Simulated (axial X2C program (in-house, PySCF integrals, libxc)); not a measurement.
## RuC⁺: relativistic diatomic calculation

System: RuC⁺. The reference is closed-shell RuC; the roots are the vertical energies to take an electron from it, which leaves states of RuC⁺. The distance is the PBE0 minimum at charge 0.
Method: EOM-IP-CCSD, two-component X2C with atomic mean-field Coulomb and Gaunt terms, Ru dyall-cv3z, C dyall-v3z (cores contracted) (axial X2C program (in-house, PySCF integrals, libxc)).

## Input
```
{"zs": [44, 6], "q": 1, "bas": ["dyall-cv3z", "dyall-v3z"], "r0": 1.81, "eom": "ip", "rq": 0, "thr": -2.0, "nmax": 95, "grid": [1, 0.96, 1.045, 0.92, 1.09, 1.15]}
```

The line is the task of a batch: nuclear charges, charge, bases, a first guess of the distance and further settings. This report covers the levels named above. The log is that of the reference distance 1.609 Å.

Hardware: 1 thread of Arm Neoverse N1, 54 GiB of memory available, shared host.

The run was one of a batch that the task file lists, launched with:
```bash
python <driver script> task.json out
```

## The program's output
```
two-component X2C + atomic mean field  HF
basis functions 192  fitting functions 927  grid points 5074
iter        total energy     max residual
   1      -4563.889224158     3.43e-01
   2      -4563.912878339     6.83e-03
   3      -4563.913649152     6.20e-03
   4      -4563.913956207     2.77e-03
   5      -4563.914134638     2.02e-03
   6      -4563.914187691     5.33e-04
   7      -4563.914208481     4.26e-04
   8      -4563.914225876     2.76e-04
   9      -4563.914242369     1.25e-04
  10      -4563.914247903     6.78e-05
  11      -4563.914249333     6.06e-05
  12      -4563.914249964     3.96e-05
  13      -4563.914250274     2.22e-05
  14      -4563.914250339     7.57e-06
  15      -4563.914250345     4.99e-06
  16      -4563.914250347     4.24e-06
  17      -4563.914250349     2.32e-06
  18      -4563.914250350     6.57e-07
converged
one-electron -6466.91915065  Coulomb 1955.90068542  exact exchange -137.48171431  xc functional 0.00000000  nuclear repulsion 86.82584443  atomic mean-field constant -2.23991524
correlated 12  virtual 260  natural virtual 94  E(MP2) -0.559191455  MP2 remainder -0.027187274
iter   CCSD correlation   residual
   1     -0.403866058   4.12e-01
   2     -0.451118408   2.05e-01
   3     -0.453617829   3.10e-02
   4     -0.454300754   1.36e-02
   5     -0.454746166   5.28e-03
   6     -0.454733205   1.84e-03
   7     -0.454677216   8.58e-04
   8     -0.454689986   4.80e-04
   9     -0.454701884   3.00e-04
  10     -0.454693938   1.51e-04
  11     -0.454699828   7.78e-05
  12     -0.454697799   3.94e-05
  13     -0.454698449   1.72e-05
  14     -0.454698073   7.86e-06
  15     -0.454697859   3.64e-06
  16     -0.454697946   1.37e-06
  17     -0.454697904   6.89e-07
  18     -0.454697898   3.72e-07
(T) -0.033662672239815526  T1 0.0334  D1 0.0448  max T2 0.075
EOM-IP-CCSD roots
2*Omega      energy/Eh   energy/eV  one-particle weight
    1       0.37650210     10.2451      0.935
    1       0.40124648     10.9185      0.949
    1       0.58043759     15.7945      0.000
    1       0.58808078     16.0025      0.000
    3       0.27520904      7.4888      0.928
    3       0.39887850     10.8540      0.950
    3       0.57597986     15.6732      0.000  not converged
    5       0.26694833      7.2640      0.930
```

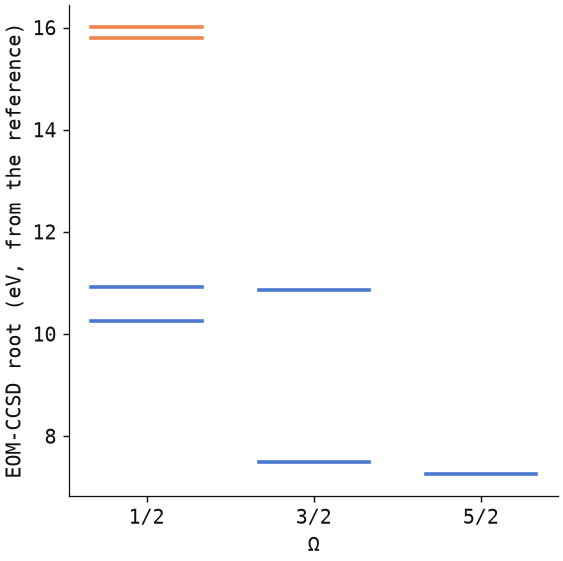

**Figure 1.** EOM-CCSD roots by Ω at 1.61 Å; roots whose one-particle weight is under 0.8 have the second colour. The lowest has Ω = 5/2 and lies at 7.264 eV, with one-particle weight 0.93. 2 of the 7 roots are less well described at this level.

## Results in brief

```tsv
quantity	value
outcome	converged
HF energy of the reference RuC	−4563.91425 hartree
MP2 energy of the reference RuC	−4564.47344 hartree
CCSD energy of the reference RuC (with the MP2 share of the virtual spinors left out of the coupled-cluster step)	−4564.39614 hartree
CCSD(T) energy of the reference RuC	−4564.42980 hartree
T1 diagnostic (spinor form; for a closed shell √2 times the usual value)	0.033
wall time	17 s
peak memory	0.76 GiB
```

## Notes

Limits: some roots did not converge.
